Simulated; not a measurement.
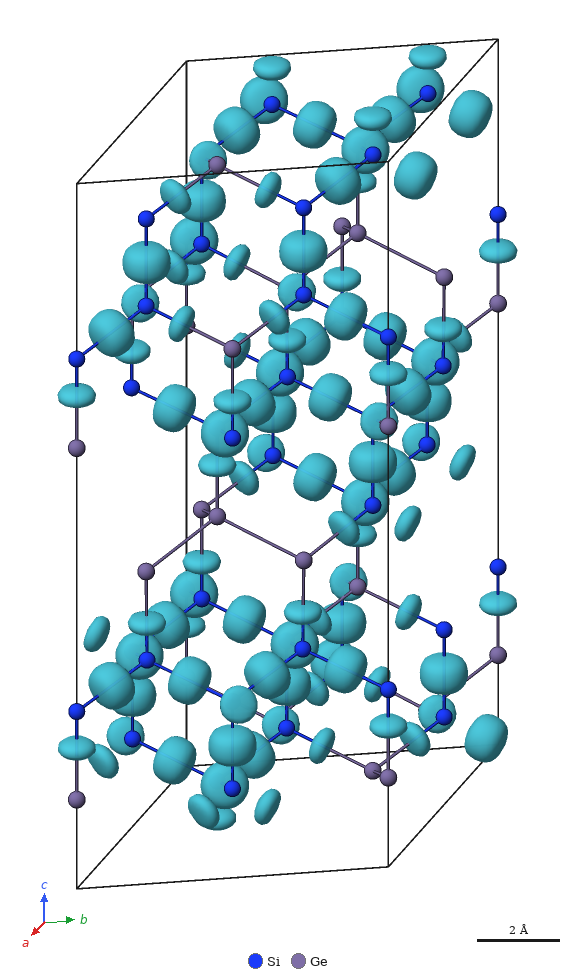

Si11Ge5. Isosurface of the ELF at 0.85 (cyan), seen at an oblique angle. Only the valence region is drawn (cores and ρ < 0.01 e/Å³ removed). Sticks mark near contacts.

Space group R3m; a generated structure, not necessarily the stable one.

Computed with an electronic-structure code, DFT PBEsol, scalar-relativistic, plane waves, PAW.

### What do the ELF domains correspond to?

At this value the surface marks out 42 regions between bonded Ge–Si atoms (shared pairs) and 45 regions between bonded Si–Si atoms (shared pairs), counted in one cell of 48 atoms. Any copies at cell faces, edges or corners count once.

Values along some short contacts:
Si–Si (2.35 Å): the ELF peaks at about 0.95 between the atoms, as expected for localised, covalent bonding. Si–Ge (2.38 Å): the ELF peaks at about 0.90 between the atoms, as expected for a covalent bond.

A run of the calculation behind this (16 atoms in its input) took 37 s of wall time on 4 threads of Arm Neoverse V1, with a peak memory of 1.1 GiB. The host was shared, so the time is rough. The program was a development build.
